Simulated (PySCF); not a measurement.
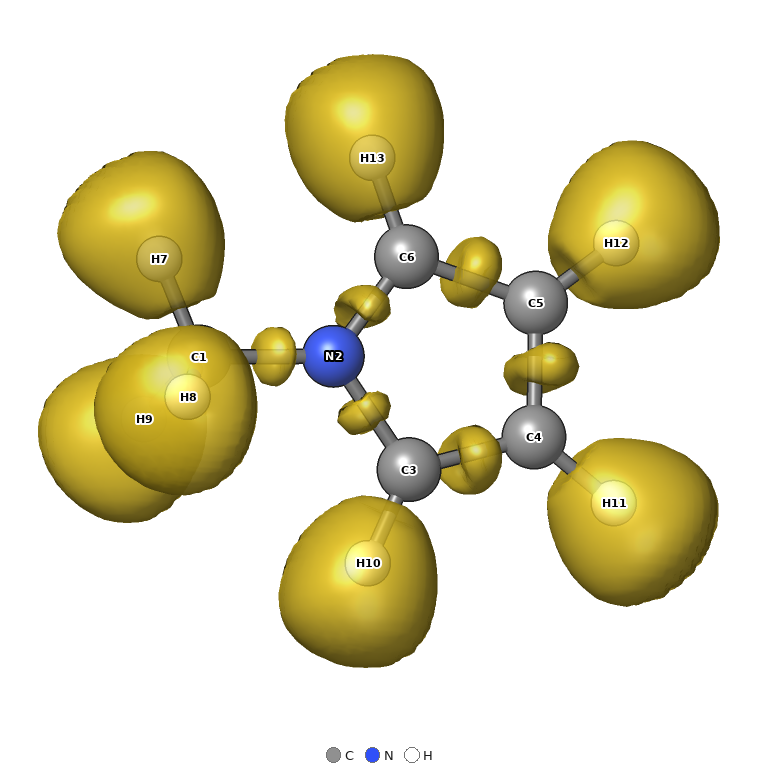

Figure 1: C$_{5}$H$_{7}$N (charge +1, doublet). Isosurface of the ELF at 0.85 (yellow), seen at a tilt. Core shells and regions of very low density are left out.

Geometry: GFN2-xTB.

All numbers below come from UKS B3LYP, pcH-1 on C H N, non-relativistic, mean-field spin-orbit, GIAO in PySCF.

```xyz
13

C     1.8603   -0.0291    0.2188
N     0.4431    0.0496    0.0495
C    -0.3807   -1.0838   -0.0109
C    -1.6909   -0.6807   -0.1790
C    -1.6804    0.7073   -0.2218
C    -0.3068    1.1196   -0.0738
H     2.2973    0.9673    0.2479
H     2.3064   -0.5942   -0.6045
H     2.0998   -0.5556    1.1467
H     0.0329   -2.0733    0.0719
H    -2.5464   -1.3222   -0.2604
H    -2.5164    1.3710   -0.3399
H     0.0775    2.1244   -0.0622
```

Q: Where are the electrons localised?

A: The ELF exceeds this value in three regions between bonded C–C atoms (shared pairs), three regions between bonded C–N atoms (shared pairs) and seven regions around hydrogen nuclei. Along the contacts the grid gives the following. C–N (1.31 Å): the ELF peaks at about 0.90 between the atoms (a covalent bond). C–C (1.38 Å): the ELF peaks at about 0.95 between the atoms (a covalent bond).

Timing: the PySCF run behind this (13 atoms in its input) took 34 s of wall time on one thread of Arm Neoverse V1, with a peak memory of 0.85 GiB. The host was shared, so the time is rough.
